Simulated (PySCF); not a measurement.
**C₃H₅AlN₂ (SMILES N#CCC#[N+][AlH3-]): density, localisation and related maps**

```xyz
11

N    -3.6434    0.5905    0.7847
C    -2.7290    0.0374    0.3901
C    -1.5767   -0.6850   -0.1212
C    -0.3614    0.0033    0.2001
N     0.5954    0.5736    0.4686
Al    2.5888    0.5228    0.2645
H    -1.5527   -1.6875    0.3232
H    -1.6619   -0.7771   -1.2108
H     3.1099    1.8367    0.9124
H     2.7233   -0.8330    1.0534
H     2.5130    0.4208   -1.3061
```

Geometry: GFN2-xTB.

The calculation used B3LYP/def2-SVPD, SCF density, gas phase (PySCF).

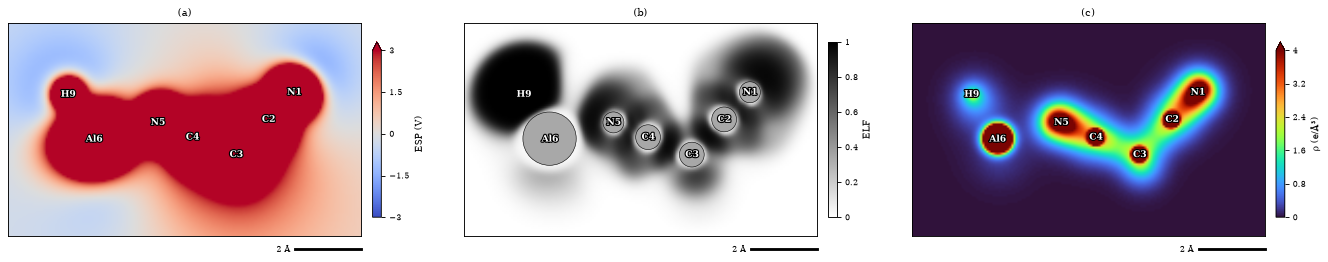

Figure 1. (a) electrostatic potential; (b) electron localisation function; (c) electron density on the plane of atoms N5, Al6 and H9. Grey discs cover the atomic cores in the ELF map.

Question: What does the map show?

Answer: Atoms in the plane: N, C, Al and H. C–N (1.14 Å): ρ at the midpoint is about 3.6 e/Å³; the ELF peaks at about 0.85 between the atoms (a multiple bond). C–C (1.43 Å): ρ at the midpoint is about 1.9 e/Å³; the ELF peaks at about 0.95 between the atoms, as expected for a covalent bond. Al–N (2.00 Å): the density is about 0.43 e/Å³ at the midpoint; the ELF peaks at about 0.95 in the valence shell of N, 0.7 Å from its nucleus, and is about 0.55 at the midpoint. Al–H (1.55 Å): the density is about 0.55 e/Å³ at the midpoint; the ELF climbs to about 1 towards the hydrogen. The ELF also peaks beside N1, away from the bonds: lone-pair regions. In this plane, outside the dense part of the molecule, the potential is most negative (−1.3 V) near N1.

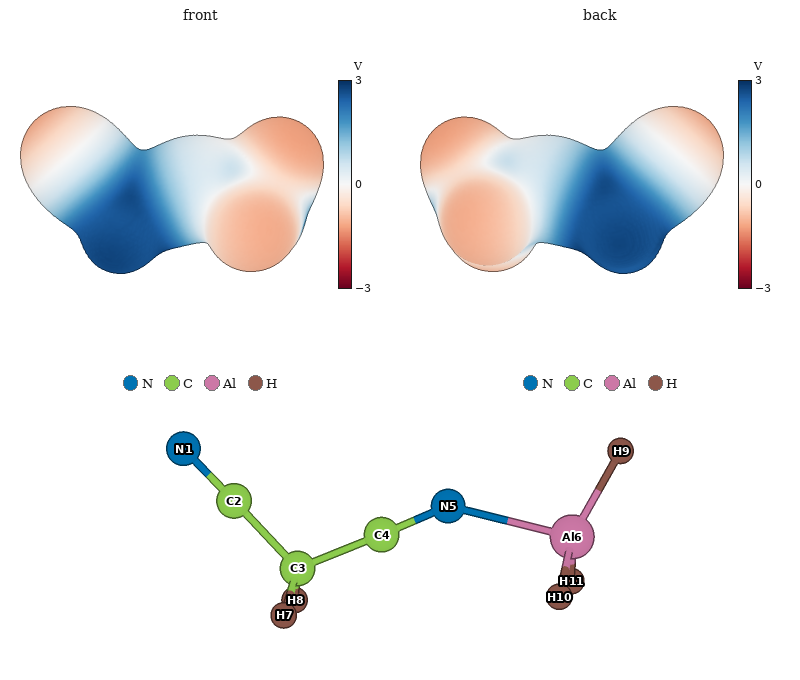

Figure 2. The molecular electrostatic potential painted on the density surface at 0.002 e/bohr³, seen from the front and from behind; red is negative and blue positive. The bare structure is drawn below in the same view.

Question: Describe the electrostatic potential map.

Answer: The most negative region (about −1.2 V) lies over H9, the most positive (about +2.8 V) over C3, C4, H7 and H8.

Question: How polar is the molecule by this calculation?

Answer: Its dipole moment is 5.47 D.

The TDDFT B3LYP/def2-SVPD run behind this (11 atoms in its input) took 38 s (wall time) on one thread of Intel Xeon at 2.7 GHz, with a peak memory of 0.64 GiB. The host was shared with other jobs, which can slow a run.
